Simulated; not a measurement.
# Dielectric response of BeTe (110) films

Wanted: ε of zincblende BeTe (110) by finite fields on slabs, and the band edges against the vacuum where run.

Main program and level: unnamed code; plane-wave DFT, PBEsol, built-in PAW.

## 1. The structure

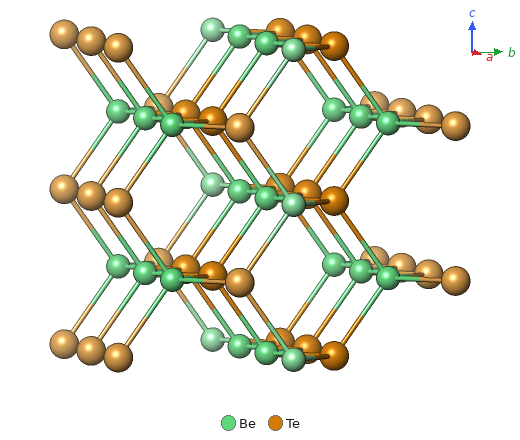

The cell as given, from the side, with the c axis up (beryllium green, tellurium orange). 2×1×1 cells are drawn. Some periodic images of atoms are drawn too.

The cell holds 10 atoms: 5 Be and 5 Te. Cell: a = 3.981 Å, b = 5.630 Å, c = 25.962 Å, α = 90.0°, β = 90.0°, γ = 90.0°. It derives from BeTe (zincblende BeTe). Vacuum lies along c.

## 2. Relaxing the film, 10 atoms, units 5

The structure is relaxed first, because levels and dipoles at a surface follow the positions of the outer atoms.

input.yaml

```yaml
crystal:
  lattice:
    - [3.98101118, 0.0, 0.0]
    - [0.0, 5.63, 0.0]
    - [0.0, 0.0, 25.9620223562]
  atoms:
    - { symbol: Be, position: [0.5, 0.5, 0.3466602053] }
    - { symbol: Te, position: [0.0, 0.75, 0.3466602053] }
    - { symbol: Be, position: [0.0, 0.0, 0.4233301027] }
    - { symbol: Te, position: [0.5, 0.25, 0.4233301027] }
    - { symbol: Be, position: [0.5, 0.5, 0.5] }
    - { symbol: Te, position: [0.0, 0.75, 0.5] }
    - { symbol: Be, position: [0.0, 0.0, 0.5766698973] }
    - { symbol: Te, position: [0.5, 0.25, 0.5766698973] }
    - { symbol: Be, position: [0.5, 0.5, 0.6533397947] }
    - { symbol: Te, position: [0.0, 0.75, 0.6533397947] }
kpoints:
  mp_grid: { grid: [8, 6, 1] }
hamiltonian:
  xc: pbesol
scf:
  occupations: { method: fixed }
  convergence: { dr2_threshold: 1.0e-09 }
efield:
  axis: 3
  dipole_correction: true
  ramp_position: 0.97
  ramp_width: 0.06
relax:
  f_tol: 0.003
  max_steps: 100
output:
  write_potential: true
  write_density: true
  volumetric_format: npy
```

Started as:

```sh
$ dft run input.yaml --threads 4 --pin off --max-ram 8192MiB --backend cpu --events-out ev --progress --plain --runs-dir out
```

Numbers of over 12 decimals in the logs are rounded to 6 here.

Log:

```text
Engine: dft, x86_64-unknown-linux-gnu
Pseudopotentials: kind: paw
Pseudopotential: Be, paw, valence charge 2, recommended cutoff 420 eV (normal), Be.paw
Pseudopotential: Te, paw, valence charge 16, recommended cutoff 420 eV (normal), Te.paw
Functional definition: PBEsol
  exchange = pbesol_x
  correlation = pbesol_c
Crystal: 10 atoms, lattice volume = 581.889 Å³
Basis set: ecut = 420 eV, 11417 PW (Γ), exchange–correlation on 54×80×360 points (8 copies of the dense FFT grid, shifted against one another)
Bands: 55, of which v1, the nominal top of the filled ones, is band 45 counted from 1 (44 counted from 0)
Symmetry: 2 space group operations
k-points: 20 of 48 (time reversal used)
Non-local potential: Be, projectors of the file, l = 0: 2, l = 1: 2, l = 2: 1
Non-local potential: Te, projectors of the file, l = 0: 2, l = 1: 2, l = 2: 2, l = 3: 2
PAW form: soft (Blöchl's): semilocal exchange-correlation on the pseudo side does not see the compensation charge
PAW frozen core: Be, regenerated for the run's functional, and the local potential with it (the file was generated under x = pbe(κ = 0.804, μ = 0.219515), c = pbe(β = 0.066725))
PAW frozen core: Te, regenerated for the run's functional, and the local potential with it (the file was generated under x = pbe(κ = 0.804, μ = 0.219515), c = pbe(β = 0.066725))
PAW one-centre angular grid: Be, 110 points (default); XC on 64 Gauss nodes
PAW one-centre angular grid: Te, 590 points (default); XC on 64 Gauss nodes
Initial density: superposition of atomic densities (neutral atoms: chi_scale 0, normalization atom), corrected by the library's trained network
Initial wavefunctions: pseudopotential atomic-orbital guess
Functional: x = pbesol(κ = 0.804, μ = 0.123457), c = pbesol(β = 0.046)
SCF iter   1: F=—  HF=-34960.328843 eV  |F-HF|=—  |Δ(HF+E_count)|=         —  Δρ=2.18e-3  dr2=7.85e-2  ethr=1.77e-3  p=0.000 e·Å  D=1.13e-13 V/Å  ΔV_dip=-0.00 eV  dr2_dipole=5.72e-10  V_vac-E_F(+/−)=5.10/5.10 eV  ⟨swp⟩=6.0  Hψ=4084  notcnv=0  defer=154
efield: sawtooth ramp at fractional position 0.9700 (set: `efield.ramp_position`, or a place that a band, a saddle search or an elastic batch's reference lends), width 0.0600; the density the first Hamiltonian is built on has a dipole p = 0.000 e·Å; the dipole correction subtracts the counter field D = 1.13e-13 V/Å, which shifts the + side's vacuum level by -0.00 eV against the − side's; the planar-averaged density in the ramp window peaks in size at 1.1e-6 e/Å³
preconditioner: auto → Resta (q_TF=auto, 1.999 Å⁻¹)  ε∞=2.3  [insulator: Δε(μ)=1.685 eV  Ē_g=8.453 eV  n_scr=84 (ndim 8)  ℏωp=9.7 eV  f_vac=0.562  ε∞_Penn≈2.3  vacuum switching on, ρ_ref=5.2e-3 e/Å³]
SCF iter   2: F=—  HF=-34960.313485 eV  |F-HF|=—  |Δ(HF+E_count)|=   1.54e-2  Δρ=8.52e-4  dr2=9.48e-3  ethr=8.72e-5  p=0.000 e·Å  D=3.86e-6 V/Å  ΔV_dip=-0.00 eV  dr2_dipole=7.80e-10  V_vac-E_F(+/−)=4.91/4.91 eV  ⟨swp⟩=3.0  Hψ=1714  notcnv=0  defer=160
density mixer auto → msr1: gapped (density of states about μ 0.09 of a free-electron gas's, 84 screened modes)
SCF iter   3: F=—  HF=-34960.312640 eV  |F-HF|=—  |Δ(HF+E_count)|=   8.45e-4  Δρ=3.75e-4  dr2=2.19e-3  ethr=1.05e-5  p=-0.000 e·Å  D=-1.04e-6 V/Å  ΔV_dip=0.00 eV  dr2_dipole=5.84e-11  V_vac-E_F(+/−)=4.95/4.95 eV  ⟨swp⟩=3.1  Hψ=1456  notcnv=0  defer=160
SCF iter   4: F=—  HF=-34960.312774 eV  |F-HF|=—  |Δ(HF+E_count)|=   1.34e-4  Δρ=1.25e-4  dr2=1.18e-4  ethr=2.43e-6  p=-0.000 e·Å  D=-1.87e-7 V/Å  ΔV_dip=0.00 eV  dr2_dipole=6.91e-13  V_vac-E_F(+/−)=4.92/4.92 eV  ⟨swp⟩=2.6  Hψ=1337  notcnv=0  defer=160
SCF iter   5: F=—  HF=-34960.312886 eV  |F-HF|=—  |Δ(HF+E_count)|=   1.12e-4  Δρ=3.75e-5  dr2=1.17e-5  ethr=1.31e-7  p=0.000 e·Å  D=2.44e-7 V/Å  ΔV_dip=-0.00 eV  dr2_dipole=4.52e-12  V_vac-E_F(+/−)=4.91/4.91 eV  ⟨swp⟩=2.0  Hψ=1457  notcnv=0  defer=159
SCF iter   6: F=—  HF=-34960.312897 eV  |F-HF|=—  |Δ(HF+E_count)|=   1.11e-5  Δρ=7.74e-6  dr2=4.16e-7  ethr=1.30e-8  p=-0.000 e·Å  D=-3.84e-7 V/Å  ΔV_dip=0.00 eV  dr2_dipole=1.47e-11  V_vac-E_F(+/−)=4.91/4.91 eV  ⟨swp⟩=2.0  Hψ=1385  notcnv=0  defer=144
SCF iter   7: F=—  HF=-34960.312911 eV  |F-HF|=—  |Δ(HF+E_count)|=   1.37e-5  Δρ=2.67e-6  dr2=6.74e-8  ethr=4.62e-10  p=0.000 e·Å  D=6.76e-7 V/Å  ΔV_dip=-0.00 eV  dr2_dipole=5.17e-11  V_vac-E_F(+/−)=4.91/4.91 eV  ⟨swp⟩=3.0  Hψ=2326  notcnv=0  defer=129
SCF iter   8: F=—  HF=-34960.312911 eV  |F-HF|=—  |Δ(HF+E_count)|=   6.65e-8  Δρ=6.09e-7  dr2=4.32e-9  ethr=7.49e-11  p=-0.000 e·Å  D=-1.22e-6 V/Å  ΔV_dip=0.00 eV  dr2_dipole=1.59e-10  V_vac-E_F(+/−)=4.91/4.91 eV  ⟨swp⟩=2.0  Hψ=1734  notcnv=0  defer=129
SCF iter   9: F=—  HF=-34960.312911 eV  |F-HF|=—  |Δ(HF+E_count)|=   4.40e-9  Δρ=2.28e-7  dr2=1.33e-9  ethr=1.11e-12  p=0.000 e·Å  D=2.17e-6 V/Å  ΔV_dip=-0.00 eV  dr2_dipole=5.26e-10  V_vac-E_F(+/−)=4.91/4.91 eV  ⟨swp⟩=9.2  Hψ=6042  notcnv=0
SCF iter  10: F=-34960.312911 eV  HF=-34960.312911 eV  |F-HF|=8.37e-10  |Δ(HF+E_count)|=  3.49e-10  Δρ=1.32e-7  dr2=7.38e-10  ethr=1.11e-12  p=-0.000 e·Å  D=-1.75e-6 V/Å  ΔV_dip=0.00 eV  dr2_dipole=3.46e-10  V_vac-E_F(+/−)=4.91/4.91 eV  ⟨swp⟩=9.4  Hψ=5920  notcnv=0
SCF 1 converged in 10 iterations: F = -34960.312911 eV  dr2 = 7.38e-10
  greatest PAW one-centre occupation: 0.998 electrons in one spin orbital (limit 2), on the Te atom at site 5 (counted from 0), in its partial waves of l = 2
relax step   1: F+E_penalty+E_count = -34960.31291122 eV  Δ(F+E_penalty+E_count) = +0.000e0 eV  max|allowed force component| = 1.282e0 eV/Å  Δτ_max = 0.0000 Å  (10 SCF iters, accepted)
Initial density: handed on by an earlier stage of this run
Initial wavefunctions: those handed on with the density
iter 1 solved again at ethr=8.50e-5 eV; its pass at ethr=3.10e-3 eV (dr2=7.65e-2 eV) is discarded
SCF iter   1: F=—  HF=-34960.935139 eV  |F-HF|=—  |Δ(HF+E_count)|=         —  Δρ=3.10e-3  dr2=7.72e-2  ethr=8.50e-5  p=-0.000 e·Å  D=-1.75e-6 V/Å  ΔV_dip=0.00 eV  dr2_dipole=3.35e-10  V_vac-E_F(+/−)=5.02/5.02 eV  ⟨swp⟩=2.0  Hψ=4301  notcnv=0  defer=160
efield: sawtooth ramp at fractional position 0.9700 (set: `efield.ramp_position`, or a place that a band, a saddle search or an elastic batch's reference lends), width 0.0600; the density the first Hamiltonian is built on has a dipole p = -0.000 e·Å; the dipole correction subtracts the counter field D = -1.75e-6 V/Å, which shifts the + side's vacuum level by +0.00 eV against the − side's; the planar-averaged density in the ramp window peaks in size at 1.5e-6 e/Å³
[...]
SCF 3 converged in 10 iterations: F = -34961.274618 eV  dr2 = 5.63e-10
relax step   3: F+E_penalty+E_count = -34961.27461751 eV  Δ(F+E_penalty+E_count) = -2.814e-1 eV  max|allowed force component| = 3.653e-1 eV/Å  Δτ_max = 0.1949 Å  (10 SCF iters, accepted)
[...]
relax step   4: F+E_penalty+E_count = -34961.36365095 eV  Δ(F+E_penalty+E_count) = -8.903e-2 eV  max|allowed force component| = 7.766e-2 eV/Å  Δτ_max = 0.1945 Å  (10 SCF iters, accepted)
[...]
relax step   5: F+E_penalty+E_count = -34961.36477920 eV  Δ(F+E_penalty+E_count) = -1.128e-3 eV  max|allowed force component| = 3.799e-2 eV/Å  Δτ_max = 0.0267 Å  (8 SCF iters, accepted)
SCF iter   1: F=—  HF=-34961.365636 eV  |F-HF|=—  |Δ(HF+E_count)|=         —  Δρ=1.99e-4  dr2=2.34e-4  ethr=2.24e-6  p=0.000 e·Å  D=1.78e-7 V/Å  ΔV_dip=-0.00 eV  dr2_dipole=2.75e-12  V_vac-E_F(+/−)=5.33/5.33 eV  ⟨swp⟩=4.3  Hψ=2290  notcnv=0  defer=160
efield: sawtooth ramp at fractional position 0.9700 (set: `efield.ramp_position`, or a place that a band, a saddle search or an elastic batch's reference lends), width 0.0600; the density the first Hamiltonian is built on has a dipole p = 0.000 e·Å; the dipole correction subtracts the counter field D = 1.78e-7 V/Å, which shifts the + side's vacuum level by -0.00 eV against the − side's; the planar-averaged density in the ramp window peaks in size at 2.2e-6 e/Å³
preconditioner: auto → Resta (q_TF=auto, 1.999 Å⁻¹)  ε∞=2.3  [insulator: Δε(μ)=1.491 eV  Ē_g=8.557 eV  n_scr=84 (ndim 8)  ℏωp=9.7 eV  f_vac=0.574  ε∞_Penn≈2.3  vacuum switching on, ρ_ref=5.3e-3 e/Å³]
SCF iter   2: F=—  HF=-34961.365601 eV  |F-HF|=—  |Δ(HF+E_count)|=   3.48e-5  Δρ=9.83e-5  dr2=4.84e-5  ethr=2.60e-7  p=-0.000 e·Å  D=-1.17e-7 V/Å  ΔV_dip=0.00 eV  dr2_dipole=5.03e-13  V_vac-E_F(+/−)=5.33/5.33 eV  ⟨swp⟩=2.0  Hψ=1573  notcnv=0  defer=160  κ⁻¹=1.0e0(r=1)
density mixer auto → broyden: gapped, where msr1 would fit the directions that read negative (density of states about μ 0.03 of a free-electron gas's, 84 screened modes)
SCF iter   3: F=—  HF=-34961.365600 eV  |F-HF|=—  |Δ(HF+E_count)|=   1.67e-6  Δρ=4.32e-5  dr2=9.08e-6  ethr=5.38e-8  p=0.000 e·Å  D=3.33e-8 V/Å  ΔV_dip=-0.00 eV  dr2_dipole=5.82e-13  V_vac-E_F(+/−)=5.33/5.33 eV  ⟨swp⟩=2.0  Hψ=1362  notcnv=0  defer=141  κ⁻¹=2.1e-1(r=2)
SCF iter   4: F=—  HF=-34961.365604 eV  |F-HF|=—  |Δ(HF+E_count)|=   4.12e-6  Δρ=1.00e-5  dr2=5.69e-7  ethr=1.01e-8  p=-0.000 e·Å  D=-9.71e-8 V/Å  ΔV_dip=0.00 eV  dr2_dipole=3.97e-13  V_vac-E_F(+/−)=5.33/5.33 eV  ⟨swp⟩=2.0  Hψ=1391  notcnv=0  defer=91  κ⁻¹=1.3e-2(r=3)
SCF iter   5: F=—  HF=-34961.365617 eV  |F-HF|=—  |Δ(HF+E_count)|=   1.35e-5  Δρ=3.40e-6  dr2=9.40e-8  ethr=6.32e-10  p=0.000 e·Å  D=3.14e-8 V/Å  ΔV_dip=-0.00 eV  dr2_dipole=3.82e-13  V_vac-E_F(+/−)=5.33/5.33 eV  ⟨swp⟩=2.0  Hψ=1346  notcnv=0  defer=65  κ⁻¹=6.6e-4(r=4)
SCF iter   6: F=—  HF=-34961.365617 eV  |F-HF|=—  |Δ(HF+E_count)|=   6.61e-8  Δρ=7.39e-7  dr2=3.58e-9  ethr=1.04e-10  p=-0.000 e·Å  D=-1.55e-7 V/Å  ΔV_dip=0.00 eV  dr2_dipole=1.55e-12  V_vac-E_F(+/−)=5.33/5.33 eV  ⟨swp⟩=2.0  Hψ=1409  notcnv=0  defer=65  κ⁻¹=2.5e-5(r=5)
SCF iter   7: F=-34961.365617 eV  HF=-34961.365617 eV  |F-HF|=1.24e-9  |Δ(HF+E_count)|=   6.50e-9  Δρ=2.94e-7  dr2=4.82e-10  ethr=1.11e-12  p=0.000 e·Å  D=1.56e-7 V/Å  ΔV_dip=-0.00 eV  dr2_dipole=2.86e-12  V_vac-E_F(+/−)=5.33/5.33 eV  ⟨swp⟩=8.2  Hψ=5844  notcnv=0
SCF 6 converged in 7 iterations: F = -34961.365617 eV  dr2 = 4.82e-10
relax step   6: F+E_penalty+E_count = -34961.36561718 eV  Δ(F+E_penalty+E_count) = -8.380e-4 eV  max|allowed force component| = 2.714e-3 eV/Å  Δτ_max = 0.0124 Å  (7 SCF iters, accepted)
NSCF: frozen V_eff on 20 k-points
the band table was solved once a step of the walk had ended and its energy, with any forces and stress, was formed, with the checks that follow a solve (6252 applications of the Hamiltonian). They found nothing against the state; the energy, forces and stress were not computed again (output.eigenvalues in the input reference)
WARN: The output density's exchange-correlation potential varies sharply where the density is thin. Do not read a vacuum level from v_tot or v_xc, or from such a field of the output density. On a cell that repeats whose density bears no net charge and no dipole along the vacuum's axis use v_es (v_loc + v_h of the components); under efield.dipole_correction with no amplitude use v_es + v_field, which holds any externa [...]
SCF converged after 7 iterations
Stability not checked: this state was not tested for a lower state beside it, because the mixer in use, unlike msr1, does not test its closes by its own steps (another_mixer; see scf.mixing.algorithm and scf.lower_state_search)
Free energy (F): -34961.365617 eV
Harris-Foulkes:  -34961.365617 eV  (|F-HF|=1.24e-9)
Internal energy: -34961.365617 eV  (E = F + TS)
E sigma→0 (E₀):  -34961.365617 eV
Fermi energy:    -0.533259 eV
Dipole field:    D = -0.000001 V/Å  (p = -0.000004 e·Å, saw-weighted, corrected)
Work function:   Φ+ = 5.3266 eV   Φ− = 5.3266 eV
Levels:          The Fermi level and band energies are counted from a zero that moves with the ramp; work functions are not
--- Per-component energies (eV) ---
  E_band       = -2025.685750
  E_kinetic    = 997.373257
  E_local      = -61084.879442  (includes V_loc(G=0)·N_el)
  E_nonlocal   = -1513.351946
  E_hartree    = 31054.111017
  E_xc         = -709.754063
  E_vxc        = -618.502758  (∫ρ·V_xc dr)
  E_paw        = -23213.431526  (= ΣΔE_a)
  E_vpaw       = -1914.545091  (= ΣTr[D̂ρ^β])
  E_aug_tail   = -0.000995  (compensation charges beyond the density's cutoff)
  E_efield     = 0.000000  (sawtooth field / dipole correction)
  E_vefield    = 0.000000  (∫n·V_field dr)
  E_ewald      = 19506.646348
  E_core_change = 1.921733  (= ΣΔE_core)
  E_smearing   = -0.000000  (= −TS)
  E_closure    = -0.000000  (closes the sum)
  Σ components = -34961.365617   (vs F -34961.365617, Δ=0.00e0)
--- Forces (eV/Å), atoms counted from 1 ---
  atom   1  Be     0.00000000    -0.00266018     0.00118404
  atom   2  Te     0.00000000    -0.00124509    -0.00054709
  atom   3  Be     0.00000000     0.00254389     0.00037272
  atom   4  Te     0.00000000    -0.00113272    -0.00162657
  atom   5  Be     0.00000000     0.00228342     0.00000007
  atom   6  Te     0.00000000     0.00271496     0.00000022
  atom   7  Be     0.00000000     0.00254383    -0.00037277
  atom   8  Te     0.00000000    -0.00113299     0.00162656
  atom   9  Be     0.00000000    -0.00266013    -0.00118385
  atom  10  Te     0.00000000    -0.00124531     0.00054739
  max |Σ_I F_I| component: 9.68e-6 eV/Å
--- Band table (eV; the first three rows and the last of 20) ---
  k-point 0: bands = [... 41 lower, -1.1364, -0.9266, -0.8870, -0.5333, 1.6606, 2.3942, 2.5120, 3.1547, ... 6 higher]
  k-point 1: bands = [... 41 lower, -1.1564, -1.0452, -0.9532, -0.8051, 1.7431, 2.4681, 2.6038, 2.9614, ... 6 higher]
  k-point 2: bands = [... 41 lower, -1.3883, -1.3852, -1.3490, -0.9598, 1.9107, 2.4838, 2.6657, 3.0407, ... 6 higher]
  k-point 19: bands = [... 41 lower, -2.2196, -1.9962, -1.3651, -1.2910, 1.8956, 2.5098, 3.3463, 3.3623, ... 6 higher]
--- Relaxed structure (6 steps of the walk, 6 accepted, 0 SCFs on fresh bases) ---
  F+E_penalty+E_count = -34961.36561718 eV   max|allowed force component| = 2.714e-3 eV/Å
  atoms:
    - { symbol: Be, position: [0.5, 0.555023, 0.366597] }
    - { symbol: Te, position: [0.0, 0.751850, 0.341932] }
    - { symbol: Be, position: [0.0, -0.020312, 0.421851] }
    - { symbol: Te, position: [0.5, 0.229400, 0.423972] }
    - { symbol: Be, position: [0.5, 0.483234, 0.500000] }
    - { symbol: Te, position: [0.0, 0.734844, 0.500000] }
    - { symbol: Be, position: [0.0, -0.020312, 0.578149] }
    - { symbol: Te, position: [0.5, 0.229400, 0.576028] }
    - { symbol: Be, position: [0.5, 0.555023, 0.633403] }
    - { symbol: Te, position: [0.0, 0.751850, 0.658068] }
```

Wall time 2.1 min (4 threads of Intel Xeon Platinum 8259CL at 2.50GHz (Skylake/Cascade Lake), shared host); peak memory 1.3 GiB.

Step by step:

| step | energy less that of the first step (eV) | largest force component (eV/Å) |
| --- | --- | --- |
| 1 | 0.0000 | 1.2818 |
| 2 | -0.6803 | 0.7399 |
| 3 | -0.9617 | 0.3653 |
| 4 | -1.0507 | 0.0777 |
| 5 | -1.0519 | 0.0380 |
| 6 | -1.0527 | 0.0027 |

The run keeps the 2 symmetry operations that it works with, so distortions that break them were not tested.

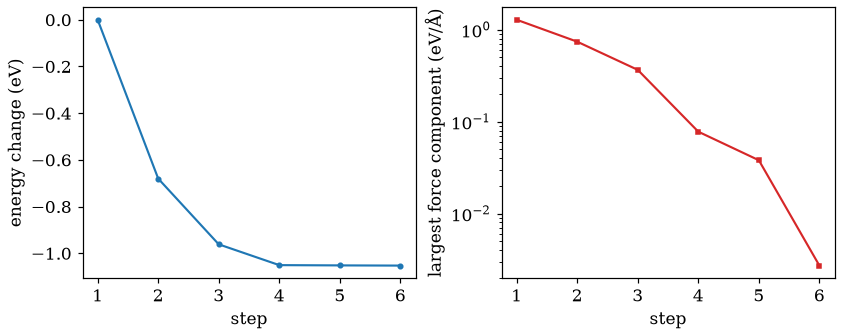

Energy and largest force along the relaxation.

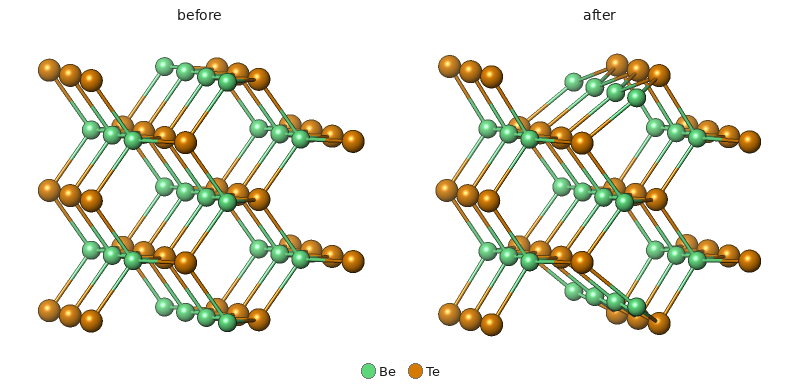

The structure before and after the relaxation, drawn at the same scale.

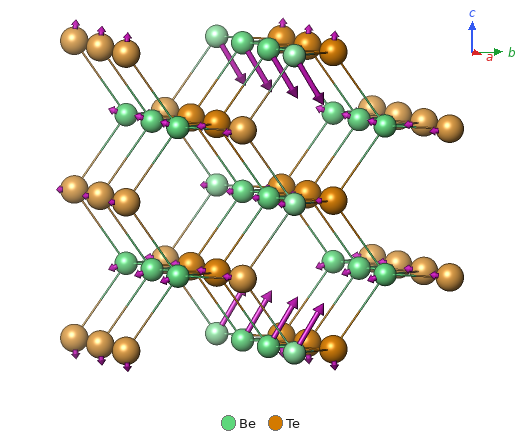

Displacements in the relaxation, exaggerated; the longest in the cell stands for 0.60 Å. 2×1×1 cells are drawn. Some periodic images of atoms are drawn too.

The atoms that moved most (Å):

| atom | dx | dy | dz | length |
| --- | --- | --- | --- | --- |
| Be1 | 0.000 | 0.310 | 0.518 | 0.603 |
| Be9 | 0.000 | 0.310 | -0.518 | 0.603 |
| Te2 | 0.000 | 0.010 | -0.123 | 0.123 |
| Te10 | 0.000 | 0.010 | 0.123 | 0.123 |
| Be7 | 0.000 | -0.114 | 0.038 | 0.121 |
| Be3 | 0.000 | -0.114 | -0.038 | 0.121 |
| Te8 | 0.000 | -0.116 | -0.017 | 0.117 |
| Te4 | 0.000 | -0.116 | 0.017 | 0.117 |

This step gave:

| Property | Result |
| --- | --- |
| gap on the k-mesh | 1.489 eV |
| dipole along the normal | -3.79e-6 e·Å |
| ionisation energy, upper face | 5.327 eV |
| electron affinity, upper face | 3.838 eV |

Running mean over 1.991 Å of the planar mean; the ramp of the sawtooth is left out. Electron's electrostatic potential energy less the highest filled level against z:

| z (Å) | electron's electrostatic potential energy less the highest filled level (eV) |
| --- | --- |
| 4 | 5.33 |
| 5 | 5.32 |
| 6 | 5.30 |
| 7 | 4.80 |
| 8 | 2.91 |
| 9 | -0.0172 |
| 10 | -1.47 |
| 11 | -1.11 |
| 12 | -0.857 |
| 13 | -0.888 |
| 14 | -0.859 |
| 15 | -1.12 |
| 16 | -1.44 |
| 17 | 0.0416 |
| 18 | 2.99 |
| 19 | 4.86 |
| 20 | 5.30 |
| 21 | 5.33 |
| 22 | 5.33 |

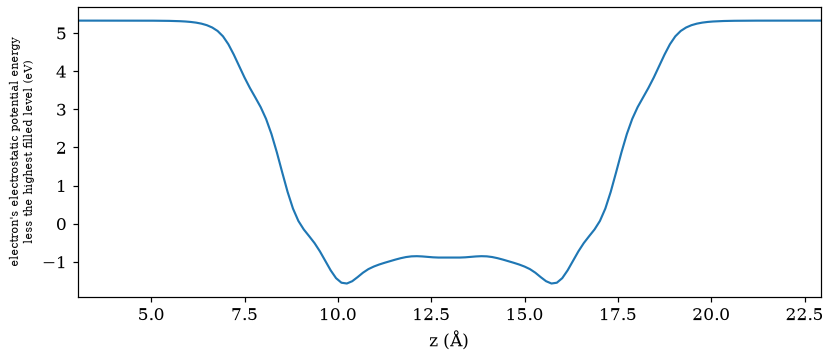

Electron's electrostatic potential energy less the highest filled level against z.

The relaxation took 6 steps and lowered the energy by 1.1 eV; the largest force on the free atoms ends at 0.0027 eV/Å.

The gap is 1.49 eV, with the valence edge 5.33 eV and the conduction edge 3.84 eV under the upper vacuum level.

(Part 1 of 4 ends here.)

[Logs are printed without paths, hosts, clocks, repeated set-up lines and the standing remarks that a program may print on its own settings, such as how far it seeks lower states.]

[Hosts, paths, dates, database ids (printed as entryN), source tags and the programs' standing remarks are cut or masked in the printed files.]

[Maps of the electrostatic potential energy from the program leave out the sawtooth potential of an applied field or a dipole correction, so their vacuum need not be flat; planar profiles and work functions include it.]
